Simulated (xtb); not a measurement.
## Geometry relaxation of C₁₁H₁₁W (part 2 of 4)

The same run, continued: C₁₁H₁₁W (WCp(C6H6)), multiplicity 2; GFN2-xTB (xtb 6.7.1).  The settings are looser than a standard set-up, so the numbers are not reference values.

Geometry of the input (Å):
```
W  0.0044  0.0502  0.1812
C  1.1726  0.0754  2.0890
C  0.4188  -1.1576  2.1545
C  -0.8849  -0.8788  2.0990
C  -1.0181  0.6236  2.0616
C  0.3150  1.1119  2.0921
H  2.2597  0.0627  2.3084
H  0.9130  -2.1027  2.2510
H  -1.6878  -1.5206  2.2759
H  -1.9237  1.1653  2.2262
H  0.5441  2.2198  2.1628
C  0.3420  1.3173  -1.7346
C  1.4269  0.2891  -1.8144
C  0.9922  -1.1077  -1.8091
C  -0.4129  -1.3596  -1.6933
C  -1.4154  -0.2520  -1.8812
C  -0.9308  1.1313  -1.8214
H  0.8830  2.3393  -1.8291
H  2.4721  0.4747  -1.7662
H  1.5654  -1.8658  -1.9229
H  -0.8850  -2.3872  -1.8199
H  -2.4309  -0.4460  -1.8904
H  -1.6635  1.8780  -1.8367
```

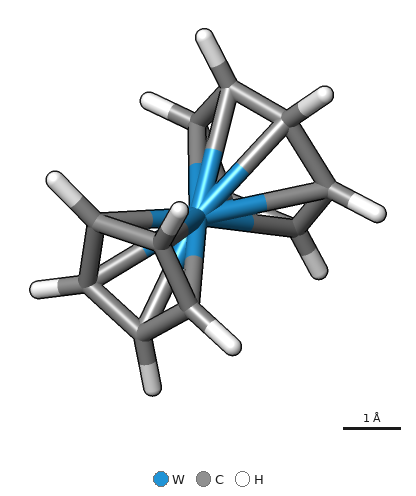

*The structure as given in the input (stick view, seen at a tilt). Sticks mark near contacts.*

### The program's output, continued
```
........................................................................
.............................. CYCLE    5 ..............................
........................................................................

 iter      E             dE          RMSdq      gap      omega  full diag
   1    -32.1382238 -0.321382E+02  0.165E-01    2.46       0.0  T
   2    -32.1296731  0.855068E-02  0.149E+00    2.48       1.0  T
   3    -32.1258785  0.379462E-02  0.172E+00    2.46       1.0  T
   4    -32.1380584 -0.121800E-01  0.293E-01    2.47       1.0  T
   5    -32.1381529 -0.945056E-04  0.200E-01    2.47       1.0  T
   6    -32.1378839  0.268988E-03  0.306E-01    2.46       1.0  T
   7    -32.1382606 -0.376686E-03  0.405E-02    2.46       1.0  T
   8    -32.1381823  0.782954E-04  0.960E-02    2.48       1.0  T
   9    -32.1382817 -0.993354E-04  0.991E-03    2.47       2.1  T
  10    -32.1382805  0.112955E-05  0.191E-02    2.47       1.1  T
  11    -32.1382819 -0.138930E-05  0.649E-03    2.47       3.2  T
  12    -32.1382822 -0.291092E-06  0.234E-03    2.47       8.9  T
  13    -32.1382823 -0.477278E-07  0.130E-03    2.47      16.1  T
  14    -32.1382823 -0.925818E-08  0.748E-04    2.47      27.9  T
  15    -32.1382823 -0.306471E-08  0.467E-04    2.47      44.7  T
     SCC iter.                  ...        0 min,  0.039 sec
     gradient                   ...        0 min,  0.022 sec
 * total energy  :   -31.6179327 Eh     change       -0.6583514E-03 Eh
   gradient norm :     0.0076665 Eh/α   predicted    -0.5861933E-03 ( -10.96%)
   displ. norm   :     0.0566684 α      lambda       -0.1804795E-03
   maximum displ.:     0.0286204 α      in ANC's #4, #3, #29, ...

........................................................................
.............................. CYCLE    6 ..............................
........................................................................

 iter      E             dE          RMSdq      gap      omega  full diag
   1    -32.1395064 -0.321395E+02  0.219E-01    2.47       0.0  T
   2    -32.1288200  0.106864E-01  0.183E+00    2.47       1.0  T
   3    -32.1230327  0.578733E-02  0.201E+00    2.47       1.0  T
   4    -32.1396065 -0.165739E-01  0.100E-01    2.48       1.0  T
   5    -32.1392231  0.383418E-03  0.324E-01    2.47       1.0  T
   6    -32.1394933 -0.270227E-03  0.129E-01    2.46       1.0  T
   7    -32.1396504 -0.157046E-03  0.319E-02    2.47       1.0  T
   8    -32.1396415  0.884470E-05  0.570E-02    2.47       1.0  T
   9    -32.1396487 -0.721647E-05  0.331E-02    2.47       1.0  T
  10    -32.1396548 -0.610147E-05  0.154E-02    2.47       1.4  T
  11    -32.1396559 -0.108922E-05  0.117E-02    2.47       1.8  T
  12    -32.1396561 -0.183735E-06  0.106E-02    2.47       2.0  T
  13    -32.1396569 -0.813885E-06  0.344E-03    2.47       6.1  T
  14    -32.1396570 -0.104332E-06  0.946E-04    2.47      22.0  T
  15    -32.1396570 -0.638894E-08  0.306E-04    2.47      68.1  T
     SCC iter.                  ...        0 min,  0.040 sec
     gradient                   ...        0 min,  0.022 sec
 * total energy  :   -31.6180342 Eh     change       -0.1015064E-03 Eh
   gradient norm :     0.0034739 Eh/α   predicted    -0.9056168E-04 ( -10.78%)
   displ. norm   :     0.0382619 α      lambda       -0.6808826E-04
   maximum displ.:     0.0145364 α      in ANC's #2, #4, #29, ...

   *** GEOMETRY OPTIMIZATION CONVERGED AFTER 6 ITERATIONS ***

------------------------------------------------------------------------
 total energy gain   :        -0.0785056 Eh      -49.2630 kcal/mol
 total RMSD          :         0.1417935 a0        0.0750 Å
 total power (kW/mol):       -34.3527265 (step) -581.3743 (real)
------------------------------------------------------------------------

 ANCopt (total)                0 d,  0 h,  0 min,  0.355 sec
 optimizer setup                ...        0 min,  0.000 sec (  0.026%)
 model hessian                  ...        0 min,  0.006 sec (  1.693%)
 ANC generation                 ...        0 min,  0.001 sec (  0.234%)
 coordinate transformation      ...        0 min,  0.000 sec (  0.050%)
 single point calculation       ...        0 min,  0.345 sec ( 97.193%)
 optimization log               ...        0 min,  0.001 sec (  0.278%)
 hessian update                 ...        0 min,  0.000 sec (  0.045%)
 rational function              ...        0 min,  0.001 sec (  0.319%)

================
 final structure:
================
23
 xtb: 6.7.1
W           -0.00126954106574       -0.01495199531158        0.09730489102033
C            1.20501995385612        0.06519191721853        2.09795791109079
C            0.45923502790446       -1.14499121257147        2.11544667601641
C           -0.91719377253646       -0.81223861480259        2.11899243230776
C           -1.02792996402960        0.60303915583243        2.09910527827569
C            0.28595404682874        1.14701343833161        2.09254513658402
H            2.27827928165515        0.14164571843600        2.20984112146769
H            0.87798461123839       -2.13585200662169        2.22566716218012
H           -1.73752257220739       -1.50778873850852        2.22998505311894
H           -1.94416531441789        1.16595769094366        2.21391951335186
H            0.53651380286772        2.19317905186470        2.20256254765574
C            0.46890249075933        1.33149650507935       -1.71139887058911
C            1.39521470901442        0.25032850164291       -1.76622725351244
C            0.92796463443556       -1.07269808275697       -1.81691166070888
C           -0.46103170399196       -1.33801059622577       -1.73921449414989
C           -1.38668360608210       -0.25734478054439       -1.77560427103292
C           -0.91975752088726        1.06780220082784       -1.79727845843415
H            0.82935886787884        2.35216335189168       -1.75763649640669
H            2.45760518095914        0.45820044848795       -1.83080788534079
H            1.62663830625288       -1.89925607115836       -1.90273054845782
H           -0.81962565818084       -2.35758312982219       -1.81140446358256
H           -2.44875418871654       -0.46045303325893       -1.84478423832022
H           -1.62841707153498        1.88588028102581       -1.86678908253386

 Bond Distances (Angstroems)
 ---------------------------
W1-C2=2.3376         W1-C3=2.3584         W1-C4=2.3583         W1-C5=2.3331         W1-C6=2.3267         W1-C12=2.3033
W1-C13=2.3438        W1-C14=2.3762        W1-C15=2.3097        W1-C16=2.3422        W1-C17=2.3676        C2-W1=2.3376
C2-C3=1.4216         C2-C6=1.4195         C2-H7=1.0818         C3-W1=2.3584         C3-C2=1.4216         C3-C4=1.4161
C3-H8=1.0813         C4-W1=2.3583         C4-C3=1.4161         C4-C5=1.4197         C4-H9=1.0812         C5-W1=2.3331
C5-C4=1.4197         C5-C6=1.4221         C5-H10=1.0815        C6-W1=2.3267         C6-C2=1.4195         C6-C5=1.4221
C6-H11=1.0814        H7-C2=1.0818         H8-C3=1.0813         H9-C4=1.0812         H10-C5=1.0815        H11-C6=1.0814
C12-W1=2.3033        C12-C13=1.4248       C12-C17=1.4161       C12-H18=1.0834       C13-W1=2.3438        C13-C12=1.4248
C13-C14=1.4040       C13-H19=1.0845       C14-W1=2.3762        C14-C13=1.4040       C14-C15=1.4162       C14-H20=1.0857
C15-W1=2.3097        C15-C14=1.4162       C15-C16=1.4234       C15-H21=1.0832       C16-W1=2.3422        C16-C15=1.4234
C16-C17=1.4052       C16-H22=1.0835       C17-W1=2.3676        C17-C12=1.4161       C17-C16=1.4052       C17-H23=1.0846
H18-C12=1.0834       H19-C13=1.0845       H20-C14=1.0857       H21-C15=1.0832       H22-C16=1.0835       H23-C17=1.0846
 C  H  Rav=1.0829 sigma=0.0015  Rmin=1.0812  Rmax=1.0857    11
 C  C  Rav=1.4172 sigma=0.0066  Rmin=1.4040  Rmax=1.4248    11
 W  C  Rav=2.3415 sigma=0.0218  Rmin=2.3033  Rmax=2.3762    11

 selected bond angles (degree)
 --------------------
C3-W1-C2= 35.24                C4-W1-C2= 58.55                C4-W1-C3= 34.94                C5-W1-C2= 58.91
C5-W1-C3= 58.57                C5-W1-C4= 35.23                C6-W1-C2= 35.44                C6-W1-C3= 58.76
C6-W1-C4= 58.78                C6-W1-C5= 35.54                C12-W1-C2=123.14               C12-W1-C3=155.81
C12-W1-C4=161.82               C12-W1-C5=127.50               C12-W1-C6=110.87               C13-W1-C2=111.66
C13-W1-C3=128.19               C13-W1-C4=162.04               C13-W1-C5=156.12               C13-W1-C6=123.49
C13-W1-C12= 35.69              C14-W1-C2=120.19               C14-W1-C3=113.56               C14-W1-C4=133.79
C14-W1-C5=168.87               C14-W1-C6=149.86               C14-W1-C12= 63.12              C14-W1-C13= 34.60
C15-W1-C2=143.41               C15-W1-C3=116.41               C15-W1-C4=114.25               C15-W1-C5=138.28
C15-W1-C6=172.98               C15-W1-C12= 75.59              C15-W1-C13= 63.34              C15-W1-C14= 35.15
C16-W1-C2=173.30               C16-W1-C3=138.61               C16-W1-C4=114.88               C16-W1-C5=116.95
C16-W1-C6=144.14               C16-W1-C12= 63.47              C16-W1-C13= 74.24              C16-W1-C14= 62.68
C16-W1-C15= 35.63              C17-W1-C2=150.39               C17-W1-C3=168.42               C17-W1-C4=133.62
C17-W1-C5=113.25               C17-W1-C6=120.38               C17-W1-C12= 35.26              C17-W1-C13= 62.81
C17-W1-C14= 73.18              C17-W1-C15= 63.16              C17-W1-C16= 34.71              C3-C2-W1= 73.18
C6-C2-W1= 71.87                C6-C2-C3=108.01                H7-C2-W1=127.08                H7-C2-C3=125.41
H7-C2-C6=126.08                C2-C3-W1= 71.58                C4-C3-W1= 72.53                C4-C3-C2=108.05
H8-C3-W1=127.01                H8-C3-C2=125.32                H8-C3-C4=126.26                C3-C4-W1= 72.53
C5-C4-W1= 71.41                C5-C4-C3=108.06                H9-C4-W1=126.88                H9-C4-C3=125.91
H9-C4-C5=125.70                C4-C5-W1= 73.36                C6-C5-W1= 71.99                C6-C5-C4=108.02
H10-C5-W1=127.00               H10-C5-C4=125.70               H10-C5-C6=125.74               C2-C6-W1= 72.70
C5-C6-W1= 72.47                C5-C6-C2=107.86                H11-C6-W1=126.80               H11-C6-C2=125.94
H11-C6-C5=125.71

 selected dihedral angles (degree)
 ---------------------------------
C3-C2-W1-C4= 36.90            C3-C2-W1-C5= 78.36            C3-C2-W1-C6=116.03            C3-C2-W1-C12=195.45
C3-C2-W1-C13=233.79           C3-C2-W1-C14=271.27           C3-C2-W1-C15=307.83           C3-C2-W1-C16= 25.01
C3-C2-W1-C17=161.01           C6-C2-W1-C3=243.97            C6-C2-W1-C4=280.87            C6-C2-W1-C5=322.33
C6-C2-W1-C12= 79.42           C6-C2-W1-C13=117.76           C6-C2-W1-C14=155.24           C6-C2-W1-C15=191.79
C6-C2-W1-C16=268.98           C6-C2-W1-C17= 44.98           H7-C2-W1-C3=122.02            H7-C2-W1-C4=158.92
H7-C2-W1-C5=200.38            H7-C2-W1-C6=238.05            H7-C2-W1-C12=317.46           H7-C2-W1-C13=355.81
H7-C2-W1-C14= 33.29           H7-C2-W1-C15= 69.84           H7-C2-W1-C16=147.03           H7-C2-W1-C17=283.03
C2-C3-W1-C4=243.43            C2-C3-W1-C5=280.59            C2-C3-W1-C6=322.46            C2-C3-W1-C12= 32.97
C2-C3-W1-C13= 72.57           C2-C3-W1-C14=109.49           C2-C3-W1-C15=148.28           C2-C3-W1-C16=184.28
C2-C3-W1-C17=233.25           C4-C3-W1-C2=116.57            C4-C3-W1-C5= 37.16            C4-C3-W1-C6= 79.03
C4-C3-W1-C12=149.54           C4-C3-W1-C13=189.14           C4-C3-W1-C14=226.06           C4-C3-W1-C15=264.85
C4-C3-W1-C16=300.84           C4-C3-W1-C17=349.82           H8-C3-W1-C2=239.20            H8-C3-W1-C4=122.63
H8-C3-W1-C5=159.79            H8-C3-W1-C6=201.66            H8-C3-W1-C12=272.18           H8-C3-W1-C13=311.77
H8-C3-W1-C14=348.69           H8-C3-W1-C15= 27.48           H8-C3-W1-C16= 63.48           H8-C3-W1-C17=112.45
W1-C3-C2-C6= 63.88            W1-C3-C2-H7=236.09            C4-C3-C2-W1=296.19            C4-C3-C2-C6=  0.08
C4-C3-C2-H7=172.28            H8-C3-C2-W1=122.79            H8-C3-C2-C6=186.67            H8-C3-C2-H7=358.88
C3-C4-W1-C2=322.78            C3-C4-W1-C5=243.34            C3-C4-W1-C6=281.03            C3-C4-W1-C12=221.72
C3-C4-W1-C13= 23.89           C3-C4-W1-C14= 66.10           C3-C4-W1-C15=101.96           C3-C4-W1-C16=141.26
C3-C4-W1-C17=177.19           C5-C4-W1-C2= 79.44            C5-C4-W1-C3=116.66            C5-C4-W1-C6= 37.69
C5-C4-W1-C12=338.38           C5-C4-W1-C13=140.55           C5-C4-W1-C14=182.76           C5-C4-W1-C15=218.62
C5-C4-W1-C16=257.92           C5-C4-W1-C17=293.85           H9-C4-W1-C2=200.59            H9-C4-W1-C3=237.82
H9-C4-W1-C5=121.16            H9-C4-W1-C6=158.85            H9-C4-W1-C12= 99.54           H9-C4-W1-C13=261.70
H9-C4-W1-C14=303.92           H9-C4-W1-C15=339.77           H9-C4-W1-C16= 19.08           H9-C4-W1-C17= 55.01
W1-C4-C3-C2= 63.19            W1-C4-C3-H8=236.52            C5-C4-C3-W1=297.01            C5-C4-C3-C2=  0.20
C5-C4-C3-H8=173.52            H9-C4-C3-W1=123.29            H9-C4-C3-C2=186.48            H9-C4-C3-H8=359.81
C4-C5-W1-C2=281.67            C4-C5-W1-C3=323.14            C4-C5-W1-C6=244.11            C4-C5-W1-C12=171.67
C4-C5-W1-C13=208.95           C4-C5-W1-C14= 10.38           C4-C5-W1-C15= 58.77           C4-C5-W1-C16= 95.64
C4-C5-W1-C17=133.90           C6-C5-W1-C2= 37.56            C6-C5-W1-C3= 79.03            C6-C5-W1-C4=115.89
C6-C5-W1-C12=287.56           C6-C5-W1-C13=324.85           C6-C5-W1-C14=126.27           C6-C5-W1-C15=174.66
C6-C5-W1-C16=211.53           C6-C5-W1-C17=249.79           H10-C5-W1-C2=159.17           H10-C5-W1-C3=200.64
H10-C5-W1-C4=237.50           H10-C5-W1-C6=121.61           H10-C5-W1-C12= 49.17          H10-C5-W1-C13= 86.45
H10-C5-W1-C14=247.88          H10-C5-W1-C15=296.27          H10-C5-W1-C16=333.14          H10-C5-W1-C17= 11.40
W1-C5-C4-C3= 63.72            W1-C5-C4-H9=237.45            C6-C5-C4-W1=295.89            C6-C5-C4-C3=359.60
C6-C5-C4-H9=173.34            H10-C5-C4-W1=123.96           H10-C5-C4-C3=187.68           H10-C5-C4-H9=  1.41
C2-C6-W1-C3= 37.33            C2-C6-W1-C4= 78.44            C2-C6-W1-C5=115.80            C2-C6-W1-C12=241.75
C2-C6-W1-C13=279.57           C2-C6-W1-C14=313.86           C2-C6-W1-C15= 85.34           C2-C6-W1-C16=168.52
C2-C6-W1-C17=203.88           C5-C6-W1-C2=244.20            C5-C6-W1-C3=281.53            C5-C6-W1-C4=322.64
C5-C6-W1-C12=125.95           C5-C6-W1-C13=163.77           C5-C6-W1-C14=198.06           C5-C6-W1-C15=329.55
C5-C6-W1-C16= 52.72           C5-C6-W1-C17= 88.08           H11-C6-W1-C2=122.32           H11-C6-W1-C3=159.65
H11-C6-W1-C4=200.76           H11-C6-W1-C5=238.12           H11-C6-W1-C12=  4.07          H11-C6-W1-C13= 41.89
H11-C6-W1-C14= 76.18          H11-C6-W1-C15=207.66          H11-C6-W1-C16=290.84          H11-C6-W1-C17=326.20
W1-C6-C2-C3=295.26            W1-C6-C2-H7=123.12            C5-C6-C2-W1= 64.42            C5-C6-C2-C3=359.68
C5-C6-C2-H7=187.54            H11-C6-C2-W1=236.70           H11-C6-C2-C3=171.95           H11-C6-C2-H7=359.81
W1-C6-C5-C4= 65.01            W1-C6-C5-H10=236.93           C2-C6-C5-W1=295.43            C2-C6-C5-C4=  0.44
C2-C6-C5-H10=172.36           H11-C6-C5-W1=123.13           H11-C6-C5-C4=188.15           H11-C6-C5-H10=  0.07
           -------------------------------------------------
          |                Final Singlepoint                |
           -------------------------------------------------

          ...................................................
          :                      SETUP                      :
          :.................................................:
          :  # basis functions                  65          :
          :  # atomic orbitals                  64          :
          :  # shells                           36          :
          :  # electrons                        61          :
          :  max. iterations                   250          :
          :  Hamiltonian                  GFN2-xTB          :
          :  restarted?                      false          :
          :  GBSA solvation                  false          :
          :  PC potential                    false          :
          :  electronic temp.          300.0000000     K    :
          :  accuracy                    1.0000000          :
          :  -> integral cutoff          0.2500000E+02      :
          :  -> integral neglect         0.1000000E-07      :
          :  -> SCF convergence          0.1000000E-05 Eh   :
          :  -> wf. convergence          0.1000000E-03 e    :
          :  Broyden damping             0.4000000          :
          :  net charge                          0          :
          :  unpaired electrons                  1          :
          ...................................................

 iter      E             dE          RMSdq      gap      omega  full diag
   1    -32.1396570 -0.321397E+02  0.411E-05    2.47       0.0  T
   2    -32.1396570  0.921697E-08  0.149E-03    2.47      14.0  T
   3    -32.1396570 -0.920966E-08  0.585E-05    2.47     356.2  T
   4    -32.1396570 -0.128679E-10  0.208E-05    2.47    1002.9  T
```

Time and hardware: the xtb run behind this (23 atoms in its input) took 0.53 s (wall time) on one thread of Intel Xeon at 2.5 GHz (Skylake/Cascade Lake). Command: `xtb start.xyz --opt crude --gfn2 -c 0 -u 1 > start.out`. The host was shared with other jobs, which can slow a run.
